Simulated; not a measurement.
# AlBH4OSe: reading failed and doubtful runs

Aim: try 3 inputs for AlBH4OSe as typed, read how each ends, and find what has to change.

Computed with an electronic-structure code, Gaussian basis. Level: the settings change from run to run.

### 1 The molecule

An earlier PBE0-D4 in a triple-zeta def2 set relaxation fixed the geometry.

SMILES `[OH][AlH][BH][SeH]`, 8 atoms, charge 0, spin multiplicity 1.

Atoms are counted from 1 here; the program's logs count them from 0.

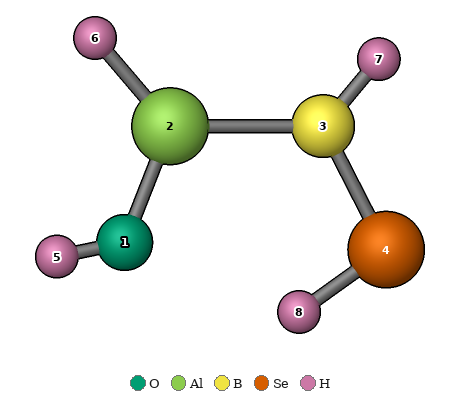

The geometry (oxygen teal, aluminium green, boron yellow, selenium orange, hydrogen pink); atoms are numbered from 1 in the order of the file.

### 2 Attempt 1

The input, in.yaml:

```yaml
crystal:
  periodic: [false, false, false]
  atoms:
    - {symbol: O, position_ang: [-1.588023, 0.579072, -0.033111]}
    - {symbol: Al, position_ang: [0.034866, 1.023851, 0.253747]}
    - {symbol: B, position_ang: [1.349192, -0.607064, -0.013254]}
    - {symbol: Se, position_ang: [0.581460, -2.270454, -0.511415]}
    - {symbol: H, position_ang: [-2.320012, 1.189331, 0.041249]}
    - {symbol: H, position_ang: [0.324895, 2.533916, 0.661663]}
    - {symbol: H, position_ang: [2.537581, -0.665084, 0.100382]}
    - {symbol: H, position_ang: [-0.827759, -1.840670, -0.555060]}
basis:
  gaussian: {orbitals: def2-mTZVPP}
magnetization: {spin_polarized: true, initial_magnetization: 0}
hamiltonian: {xc: {name: CCSD(T)}}
output: {forces: true}
```

Run with:

```bash
> dft run in.yaml --threads 2 --pin off --events-out ev --progress --plain --max-ram 4352MiB
```

Standard output:

```text
Error: YAML parse error: error: line 15 column 19: hamiltonian.xc: no functional is named "CCSD(T)"; the names, which are not case-sensitive, are SVWN5, SPW92, PBE, PBE0, PBEsol, revPBE, revPBE0, RPBE, rPW86-PBE, HSE06, wPBEh, LC-wPBE, HISS, HF, BLYP, B3LYP, B3LYP5, BHLYP, CAM-B3LYP, r2SCAN, r2SCANh, r2SCAN0, r2SCAN50, B97, wB97, wB97X, wB97X-V, B97M-V, wB97M-V, B2PLYP, B2GP-PLYP, PBE0-DH, PBE-QIDH
  --> <input>:15:19
   |
13 |   gaussian: {orbitals: def2-mTZVPP}
14 | magnetization: {spin_polarized: true, initial_magnetization: 0}
15 | hamiltonian: {xc: {name: CCSD(T)}}
   |                   ^ hamiltonian.xc: no functional is named "CCSD(T)"; the names, which are not case-sensitive, are SVWN5, SPW92, PBE, PBE0, PBEsol, revPBE, revPBE0, RPBE, rPW86-PBE, HSE06, wPBEh, LC-wPBE, HISS, HF, BLYP, B3LYP, B3LYP5, BHLYP, CAM-B3LYP, r2SCAN, r2SCANh, r2SCAN0, r2SCAN50, B97, wB97, wB97X, wB97X-V, B97M-V, wB97M-V, B2PLYP, B2GP-PLYP, PBE0-DH, PBE-QIDH
16 | output: {forces: true}
   |
```

Wall time 0.05 s (2 threads of AMD EPYC 9B14, shared host).

**Diagnosis.** The program refused the input. The method's name isn't one that the program takes here. To mend it, set xc to hf, put the coupled-cluster method under correlation, and drop any dispersion key.

### 3 Attempt 2

The input, in.yaml:

```yaml
crystal:
  periodic: [true, true, true]
  atoms:
    - {symbol: O, position_ang: [-1.697213, 0.584434, -0.079062]}
    - {symbol: Al, position_ang: [-0.124688, 1.104542, 0.276496]}
    - {symbol: B, position_ang: [1.248475, -0.635999, -0.007769]}
    - {symbol: Se, position_ang: [0.652514, -2.316504, -0.315968]}
    - {symbol: H, position_ang: [-2.395358, 1.252867, 0.089973]}
    - {symbol: H, position_ang: [0.308319, 2.700999, 0.594763]}
    - {symbol: H, position_ang: [2.640939, -0.613648, 0.080636]}
    - {symbol: H, position_ang: [-0.778845, -1.851734, -0.581341]}
basis:
  gaussian: {orbitals: cc-pVDZ}
hamiltonian: {xc: {name: wB97X}}
scf: {lower_state_search: full}
output: {forces: true}
```

The command is unchanged.

Standard output:

```text
Error: YAML parse error: error: line 2 column 3: crystal: missing field `lattice` (a structure is typed as `lattice` and `atoms`, a molecule's as `atoms` in Å alone, or read from a run's directory, `checkpoint`)
 --> <input>:2:3
  |
1 | crystal:
2 |   periodic: [true, true, true]
  |   ^ crystal: missing field `lattice` (a structure is typed as `lattice` and `atoms`, a molecule's as `atoms` in Å alone, or read from a run's directory, `checkpoint`)
3 |   atoms:
4 |     - {symbol: O, position_ang: [-1.697213, 0.584434, -0.079062]}
  |
```

Run time: 0.05 s. Hardware: 2 threads of AMD EPYC 9B14, shared host.

**Diagnosis.** The program refused the input. The molecule is marked periodic without a cell. Its coordinates are also moved off the relaxed structure. Fix: set periodic to false, or give a lattice.

### 4 Attempt 3

The input, in.yaml:

```yaml
crystal:
  periodic: [false, false, false]
  atoms:
    - {symbol: O, position_ang: [-1.588023, 0.579072, -0.033111]}
    - {symbol: Al, position_ang: [0.034866, 1.023851, 0.253747]}
    - {symbol: B, position_ang: [1.349192, -0.607064, -0.013254]}
    - {symbol: Se, position_ang: [0.581460, -2.270454, -0.511415]}
    - {symbol: H, position_ang: [-2.320012, 1.189331, 0.041249]}
    - {symbol: H, position_ang: [0.324895, 2.533916, 0.661663]}
    - {symbol: H, position_ang: [2.537581, -0.665084, 0.100382]}
    - {symbol: H, position_ang: [-0.827759, -1.840670, -0.555060]}
basis:
  gaussian: {orbitals: STO-3G}
magnetization: {spin_polarized: true, initial_magnetization: 3}
hamiltonian: {xc: {name: HF}}
correlation: {method: mp2}
output: {forces: true}
```

Launched as before.

Standard output:

```text
Error: a molecule whose nuclei and cores have a total charge of 64 cannot have a net charge of 0 together with 3 unpaired electrons
```

Run time: 0.05 s. Hardware: 2 threads of AMD EPYC 9B14, shared host.

What is wrong: The program refused the input. The number of unpaired electrons doesn't fit the electron count. Cure: make charge and initial_magnetization agree: an even electron count takes an even number of unpaired electrons.

### 5 Summary

| attempt | level | ended | cause | time |
| --- | --- | --- | --- | --- |
| 1 | CCSD(T)/def2-mTZVPP | refused | the method's name isn't one that the program takes here | 0.05 s |
| 2 | wB97X/cc-pVDZ | refused | the molecule is marked periodic without a cell | 0.05 s |
| 3 | MP2/STO-3G | refused | the number of unpaired electrons doesn't fit the electron count | 0.05 s |

3 refused. A refusal costs next to no computing time.
